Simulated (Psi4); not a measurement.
**Energy and gradient calculation, with input and output: CF (charge +1)**

- system: CF, charge +1, multiplicity 3
- method: M06-L/aug-cc-pVTZ, UKS (Psi4 1.11)

The geometry is that of the parent species in another charge or spin state. The geometry comes from this level: PBE0-D4/def2-TZVP.

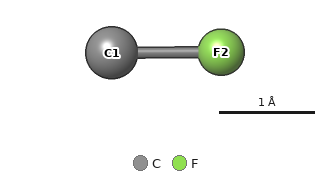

Fig. 1: The input geometry (ball-and-stick view, seen on its broad side; atoms are numbered from 1 in the order of the input).

**Input file (calc.in)**
```
memory 2.2 GB

molecule {
  1 3
  C      0.492270    -0.160830     0.253170
  F     -0.492270     0.160830    -0.253170
  symmetry c1
}

set {
  basis aug-cc-pVTZ
  reference uks
  puream true
  e_convergence 1e-09
  d_convergence 1e-06
  scf_type pk
  dft_radial_points 99
  dft_spherical_points 590
  maxiter 150
  level_shift 0.3
  level_shift_cutoff 1e-09
}

e, wfn = gradient('m06-l', return_wfn=True)
oeprop(wfn, 'MULLIKEN_CHARGES', 'WIBERG_LOWDIN_INDICES', 'DIPOLE', title='M06-L')
print_variables()
```

Machine: 1 thread of Intel Xeon @ 2.50GHz (Skylake/Cascade Lake), 189 GiB of memory available, shared host.

Launched with:
```bash
psi4 calc.in calc.out -n 1
```

**Output**
```
Psi4 1.11 release

gradient() will perform analytic gradient computation.

   => Loading Basis Set <=

    Name: AUG-CC-PVTZ
    Role: ORBITAL
    Keyword: BASIS

         ---------------------------------------------------------
                                   SCF
                              UKS Reference
                        1 Threads,   2098 MiB Core
         ---------------------------------------------------------

  ==> Geometry <==

    Molecular point group: c1
    Full point group: C_inf_v

    Geometry (in Angstrom), charge = 1, multiplicity = 3:

       Center              X                  Y                   Z               Mass
    ------------   -----------------  -----------------  -----------------  -----------------
         C           -0.000000000000     0.000000000000     0.706589405608    12.000000000000
         F            0.000000000000    -0.000000000000    -0.446304502261    18.998403162730

  Running in c1 symmetry.

  Rotational constants: A = ************  B =      1.72448  C =      1.72448 [cm^-1]
  Rotational constants: A = ************  B =  51698.68392  C =  51698.68392 [MHz]
  Nuclear repulsion =   24.785948803402466

  Charge       = 1
  Multiplicity = 3
  Electrons    = 14
  Nalpha       = 8
  Nbeta        = 6

  ==> Algorithm <==

  SCF Algorithm Type is PK.
  DIIS enabled.
  MOM disabled.
  Fractional occupation disabled.
  Guess Type is SAD.
  Energy threshold   = 1.00e-09
  Density threshold  = 1.00e-06
  Integral threshold = 1.00e-12

  ==> Primary Basis <==

  Basis Set: AUG-CC-PVTZ
    Blend: AUG-CC-PVTZ
    Number of shells: 28
    Number of basis functions: 92
    Number of Cartesian functions: 110
    Spherical Harmonics?: true
    Max angular momentum: 3

  ==> DFT Potential <==

   => LibXC <=

    Version 7.1.2

   => Composite Functional: M06-L <=

    M06-L Meta-GGA XC Functional

    Deriv               =              1
    GGA                 =           TRUE
    Meta                =           TRUE

    Exchange Hybrid     =          FALSE
    MP2 Hybrid          =          FALSE

   => Exchange Functionals <=

    1.0000   XC_MGGA_X_M06_L

   => Correlation Functionals <=

    1.0000   XC_MGGA_C_M06_L

   => LibXC Density Thresholds  <==

    XC_MGGA_C_M06_L:  1.00E-12
    XC_MGGA_X_M06_L:  1.00E-15

   => Molecular Quadrature <=

    Radial Scheme          =       TREUTLER
    Pruning Scheme         =           NONE
    Nuclear Scheme         =       TREUTLER

    Blocking Scheme        =         OCTREE
    BS radius alpha        =              1
    Pruning alpha          =              1
    Radial Points          =             99
    Spherical Points       =            590
    Total Points           =         115216
    Total Blocks           =            925
    Max Points             =            256
    Max Functions          =             92
    Weights Tolerance      =       1.00E-15

  ==> Integral Setup <==

  Using in-core PK algorithm.
   Calculation information:
      Number of atoms:                   2
      Number of AO shells:              28
      Number of primitives:             60
      Number of atomic orbitals:       110
      Number of basis functions:        92

      Integral cutoff                 1.00e-12
      Number of threads:                 1

  Performing in-core PK
  Using 18305562 doubles for integral storage.
  We computed 82621 shell quartets total.
  Whereas there are 82621 unique shell quartets.

  ==> DiskJK: Disk-Based J/K Matrices <==

    J tasked:                  Yes
    K tasked:                   No
    wK tasked:                  No
    Memory [MiB]:              835
    Schwarz Cutoff:          1E-12

  Cached 100.0% of DFT collocation blocks in 0.721 [GiB].

  Minimum eigenvalue in the overlap matrix is 5.5404733518E-04.
  Reciprocal condition number of the overlap matrix is 1.1330094621E-04.
    Using symmetric orthogonalization.

  ==> Pre-Iterations <==

  SCF Guess: Superposition of Atomic Densities via on-the-fly atomic UHF (no occupation information).

   -------------------------
    Irrep   Nso     Nmo
   -------------------------
     A         92      92
   -------------------------
    Total      92      92
   -------------------------

  ==> Iterations <==

                        Total Energy        Delta E     RMS |[F,P]|

   @UKS iter SAD:  -137.61300059079832   -1.37613e+02   0.00000e+00
   @UKS iter   1:  -137.28080249328073    3.32198e-01   1.95329e-03 DIIS/ADIIS/SHIFT
   @UKS iter   2:  -137.29634954569602   -1.55471e-02   1.37252e-03 DIIS/ADIIS/SHIFT
   @UKS iter   3:  -137.30262187209718   -6.27233e-03   6.06963e-04 DIIS/ADIIS/SHIFT
   @UKS iter   4:  -137.30367395679829   -1.05208e-03   1.68464e-04 DIIS/ADIIS/SHIFT
   @UKS iter   5:  -137.30381574854871   -1.41792e-04   1.06484e-04 DIIS/ADIIS/SHIFT
   @UKS iter   6:  -137.30384607498877   -3.03264e-05   1.29526e-04 DIIS/ADIIS/SHIFT
   @UKS iter   7:  -137.30387549962251   -2.94246e-05   7.01314e-05 DIIS/SHIFT
   @UKS iter   8:  -137.30388555428581   -1.00547e-05   3.85564e-05 DIIS/SHIFT
   @UKS iter   9:  -137.30388887857168   -3.32429e-06   5.55202e-06 DIIS/SHIFT
   @UKS iter  10:  -137.30388913606814   -2.57496e-07   9.77520e-06 DIIS/SHIFT
   @UKS iter  11:  -137.30388935522512   -2.19157e-07   3.69754e-06 DIIS/SHIFT
   @UKS iter  12:  -137.30388939352301   -3.82979e-08   1.40027e-06 DIIS/SHIFT
   @UKS iter  13:  -137.30388940126997   -7.74696e-09   6.85565e-07 DIIS/SHIFT
   @UKS iter  14:  -137.30388940288219   -1.61222e-09   3.86406e-07 DIIS/SHIFT
   @UKS iter  15:  -137.30388940330667   -4.24478e-10   1.64305e-07 DIIS/SHIFT
  Energy and wave function converged.

  ==> Post-Iterations <==

   Electrons on quadrature grid:
      Nalpha   =    7.9999999700 ; deviation = -2.997e-08
      Nbeta    =    5.9999999710 ; deviation = -2.900e-08
      Ntotal   =   13.9999999410 ; deviation = -5.897e-08

   @Spin Contamination Metric:   8.999320413E-03
   @S^2 Expected:                2.000000000E+00
   @S^2 Observed:                2.008999320E+00
   @S   Expected:                1.000000000E+00
   @S   Observed:                1.000000000E+00

    Orbital Energies [Eh]
    ---------------------

    Alpha Occupied:

       1A    -25.022398     2A    -10.662964     3A     -1.751989
       4A     -1.055194     5A     -0.916596     6A     -0.910654
       7A     -0.847186     8A     -0.557427

    Alpha Virtual:

       9A     -0.224503    10A      0.101514    11A      0.131415
      12A      0.156257    13A      0.156548    14A      0.218466
      15A      0.267688    16A      0.268509    17A      0.268542
      18A      0.275493    19A      0.278551    20A      0.376157
      21A      0.379361    22A      0.384556    23A      0.435790
      24A      0.478879    25A      0.479400    26A      0.481183
      27A      0.652940    28A      0.705021    29A      0.711495
      30A      0.821275    31A      0.828152    32A      0.833578
      33A      0.841946    34A      0.914743    35A      0.922009
      36A      0.944523    37A      0.945193    38A      0.988834
      39A      1.030412    40A      1.172341    41A      1.178498
      42A      1.186509    43A      1.186784    44A      1.215057
      45A      1.228267    46A      1.290604    47A      1.356154
      48A      2.228403    49A      2.228938    50A      2.244260
      51A      2.388733    52A      2.389345    53A      2.454552
      54A      2.616744    55A      2.617764    56A      2.624327
      57A      2.624597    58A      2.656370    59A      2.874998
      60A      2.886726    61A      2.934882    62A      2.944342
      63A      3.001861    64A      3.008945    65A      3.095428
      66A      3.097307    67A      3.263683    68A      3.443053
      69A      3.448227    70A      3.566044    71A      3.567445
      72A      3.728933    73A      4.058005    74A      4.071279
      75A      4.467216    76A      5.305208    77A      5.325227
      78A      5.628526    79A      8.323421    80A      8.324063
      81A      8.511747    82A      8.511976    83A      8.669632
      84A      8.719213    85A      8.726166    86A      8.729932
      87A      8.735741    88A      9.090930    89A      9.094716
      90A      9.095849    91A     11.659924    92A     14.788953

    Beta Occupied:

       1A    -25.014548     2A    -10.624008     3A     -1.735895
       4A     -1.018169     5A     -0.898381     6A     -0.872009

    Beta Virtual:

       7A     -0.502628     8A     -0.135592     9A     -0.097768
      10A      0.069582    11A      0.207477    12A      0.211480
      13A      0.235533    14A      0.255508    15A      0.304178
      16A      0.305459    17A      0.322127    18A      0.345884
      19A      0.347054    20A      0.394237    21A      0.466829
      22A      0.504186    23A      0.505762    24A      0.511420
      25A      0.530206    26A      0.566624    27A      0.687013
      28A      0.772769    29A      0.774033    30A      0.814188
      31A      0.834732    32A      0.846417    33A      0.857081
      34A      0.865044    35A      0.926074    36A      0.937425
      37A      0.943877    38A      0.944199    39A      1.027309
      40A      1.161248    41A      1.183537    42A      1.216313
      43A      1.217600    44A      1.300173    45A      1.311576
      46A      1.348132    47A      1.366849    48A      2.079183
      49A      2.183372    50A      2.255364    51A      2.288348
      52A      2.398032    53A      2.399342    54A      2.476771
      55A      2.588929    56A      2.611919    57A      2.626006
      58A      2.626043    59A      2.708036    60A      2.731325
      61A      2.945945    62A      2.946098    63A      3.003952
      64A      3.030148    65A      3.031819    66A      3.191957
      67A      3.192555    68A      3.322851    69A      3.355981
      70A      3.517684    71A      3.532986    72A      3.578392
      73A      4.036817    74A      4.058844    75A      4.362637
      76A      5.249762    77A      5.275225    78A      5.627418
      79A      8.347395    80A      8.347397    81A      8.540922
      82A      8.541751    83A      8.679684    84A      8.746588
      85A      8.764116    86A      8.764187    87A      8.766864
      88A      9.113086    89A      9.127819    90A      9.133610
      91A     11.408683    92A     14.746653

    Final Occupation by Irrep:
              A
    DOCC [     6 ]
    SOCC [     2 ]
    NA   [     8 ]
    NB   [     6 ]

  @UKS Final Energy:  -137.30388940330667

   => Energetics <=

    Nuclear Repulsion Energy =             24.7859488034024658
    One-Electron Energy =                -232.2694325500884247
    Two-Electron Energy =                  85.6748184679111660
    DFT Exchange-Correlation Energy =     -15.4952241245318945
    Empirical Dispersion Energy =           0.0000000000000000
    VV10 Nonlocal Energy =                  0.0000000000000000
    Total Energy =                       -137.3038894033066697

  UHF NO Occupations:
  HONO-2 :    6  A 1.9966477
  HONO-1 :    7  A 1.0000000
  HONO-0 :    8  A 1.0000000
  LUNO+0 :    9  A 0.0033523
  LUNO+1 :   10  A 0.0005908
  LUNO+2 :   11  A 0.0005253
  LUNO+3 :   12  A 0.0000320

Computation Completed

Properties will be evaluated at   0.000000,   0.000000,   0.000000 [a0]

Properties computed using the SCF density matrix

 Multipole Moments:

 ------------------------------------------------------------------------------------
     Multipole            Electronic (a.u.)      Nuclear  (a.u.)        Total (a.u.)
 ------------------------------------------------------------------------------------

 L = 1.  Multiply by 2.5417464519 to convert [e a0] to [Debye]
 Dipole X            :          0.0000000           -0.0000000            0.0000000
 Dipole Y            :         -0.0000000            0.0000000           -0.0000000
 Dipole Z            :          0.4725804            0.4210233            0.8936036
 Magnitude           :                                                    0.8936036

 ------------------------------------------------------------------------------------

	total time  =         28 seconds =       0.47 minutes

         ------------------------------------------------------------
                                   SCF GRAD
         ------------------------------------------------------------

  ==> Geometry <==

    Molecular point group: c1
    Full point group: C_inf_v

    Geometry (in Angstrom), charge = 1, multiplicity = 3:

       Center              X                  Y                   Z               Mass
    ------------   -----------------  -----------------  -----------------  -----------------
         C           -0.000000000000     0.000000000000     0.706589405608    12.000000000000
         F            0.000000000000    -0.000000000000    -0.446304502261    18.998403162730

  Nuclear repulsion =   24.785948803402466

  ==> Basis Set <==

  Basis Set: AUG-CC-PVTZ
    Blend: AUG-CC-PVTZ
    Number of shells: 28
    Number of basis functions: 92
    Number of Cartesian functions: 110
    Spherical Harmonics?: true
    Max angular momentum: 3

  ==> DirectJKGrad: Integral-Direct SCF Gradients <==

    Gradient:                    1
    J tasked:                  Yes
    K tasked:                   No
    wK tasked:                  No
    Integrals threads:           1
    Schwarz Cutoff:          1E-12

  ==> DFT Potential <==

   => LibXC <=

    Version 7.1.2

   => Composite Functional: M06-L <=

    M06-L Meta-GGA XC Functional

    Deriv               =              1
    GGA                 =           TRUE
    Meta                =           TRUE

    Exchange Hybrid     =          FALSE
    MP2 Hybrid          =          FALSE

   => Exchange Functionals <=

    1.0000   XC_MGGA_X_M06_L

   => Correlation Functionals <=

    1.0000   XC_MGGA_C_M06_L

   => LibXC Density Thresholds  <==

    XC_MGGA_C_M06_L:  1.00E-12
    XC_MGGA_X_M06_L:  1.00E-15

   => Molecular Quadrature <=

    Radial Scheme          =       TREUTLER
    Pruning Scheme         =           NONE
    Nuclear Scheme         =       TREUTLER

    Blocking Scheme        =         OCTREE
    BS radius alpha        =              1
    Pruning alpha          =              1
    Radial Points          =             99
    Spherical Points       =            590
    Total Points           =         115216
    Total Blocks           =            925
    Max Points             =            256
    Max Functions          =             92
    Weights Tolerance      =       1.00E-15

  -Total Gradient:
     Atom            X                  Y                   Z
    ------   -----------------  -----------------  -----------------
       1        0.000000000000     0.000000000000    -0.104302657775
       2       -0.000000000000    -0.000000000000     0.104283717565

	total time  =         13 seconds =       0.22 minutes

Properties will be evaluated at   0.000000,   0.000000,   0.000000 [a0]

Properties computed using the M06-L density matrix

 Multipole Moments:

 ------------------------------------------------------------------------------------
     Multipole            Electronic (a.u.)      Nuclear  (a.u.)        Total (a.u.)
 ------------------------------------------------------------------------------------

 L = 1.  Multiply by 2.5417464519 to convert [e a0] to [Debye]
 Dipole X            :          0.0000000           -0.0000000            0.0000000
 Dipole Y            :         -0.0000000            0.0000000           -0.0000000
 Dipole Z            :          0.4725804            0.4210233            0.8936036
 Magnitude           :                                                    0.8936036

 ------------------------------------------------------------------------------------
  Mulliken Charges: (a.u.)
   Center  Symbol    Alpha    Beta     Spin     Total
       1     C     3.49167  1.59747  1.89420  0.91086
       2     F     4.50833  4.40253  0.10580  0.08914

   Total alpha =  8.00000, Total beta =  6.00000, Total charge =  1.00000

  Wiberg Bond Indices using Orthogonal Lowdin Orbitals:

  Total Bond Index:
  Irrep: 1 Size: 2 x 2

                 1                   2

    1     0.00000000000000     3.51780111097364
    2     3.51780111097364     0.00000000000000

  Alpha Contribution:
  Irrep: 1 Size: 2 x 2

                 1                   2

    1     0.00000000000000     1.97954888094371
    2     1.97954888094371     0.00000000000000

  Beta Contribution:
  Irrep: 1 Size: 2 x 2

                 1                   2

    1     0.00000000000000     1.53825223002992
    2     1.53825223002992     0.00000000000000

  Atomic Valences:

 #  #
 Irrep: 1
      1:    3.517801110973635
      2:    3.517801110973635

  Variable Map:
  ----------------------------------------------------------------------------
  "CURRENT ENERGY"              =>    -137.303889403307
  "CURRENT REFERENCE ENERGY"    =>    -137.303889403307
  "DD SOLVATION ENERGY"         =>       0.000000000000
  "DFT FUNCTIONAL TOTAL ENERGY" =>    -137.303889403307
  "DFT TOTAL ENERGY"            =>    -137.303889403307
  "DFT VV10 ENERGY"             =>       0.000000000000
  "DFT XC ENERGY"               =>     -15.495224124532
  "GRID ELECTRONS ALPHA"        =>       7.999999970031
  "GRID ELECTRONS BETA"         =>       5.999999971002
  "GRID ELECTRONS TOTAL"        =>      13.999999941033
  "NUCLEAR REPULSION ENERGY"    =>      24.785948803402
  "ONE-ELECTRON ENERGY"         =>    -232.269432550088
  "PCM POLARIZATION ENERGY"     =>       0.000000000000
  "PE ENERGY"                   =>       0.000000000000
  "SCF ITERATION ENERGY"        =>    -137.303889403307
  "SCF ITERATIONS"              =>      15.000000000000
  "SCF TOTAL ENERGY"            =>    -137.303889403307
  "TWO-ELECTRON ENERGY"         =>      85.674818467911
  "XC GRID RADIAL POINTS"       =>      99.000000000000
  "XC GRID SPHERICAL POINTS"    =>     590.000000000000
  "XC GRID TOTAL POINTS"        =>  115216.000000000000

  Array Variable Map:
  ----------------------------------------------------------------------------
  "CURRENT DIPOLE"              =>       0.000000000000 ... 0.893603621338 1 by 3
  "CURRENT GRADIENT"            =>       0.000000000000 ... 0.104283717565 2 by 3
  "DFT TOTAL GRADIENT"          =>       0.000000000000 ... 0.104283717565 2 by 3
  "M06-L DIPOLE"                =>       0.000000000000 ... 0.893603621338 1 by 3
  "SCF DIPOLE"                  =>       0.000000000000 ... 0.893603621338 1 by 3
  "SCF TOTAL ENERGIES"          =>    -137.613000590798 ... -137.303889403307 1 by 16
  "SCF TOTAL GRADIENT"          =>       0.000000000000 ... 0.104283717565 2 by 3

    Psi4 run time: 0:00:40.76
```

**Results in brief**

```json
{"quantity": "outcome", "value": "converged"}
{"quantity": "total energy", "value": "−137.303889 hartree"}
{"quantity": "basis functions", "value": "92"}
{"quantity": "largest force", "value": "5.363 eV/Å"}
{"quantity": "⟨S²⟩", "value": "2.009"}
{"quantity": "wall time", "value": "44 s"}
{"quantity": "peak memory", "value": "1.1 GiB"}
```

Further notes kept with the run: occupations held by overlap or a lasting level shift; may not be the lowest state.
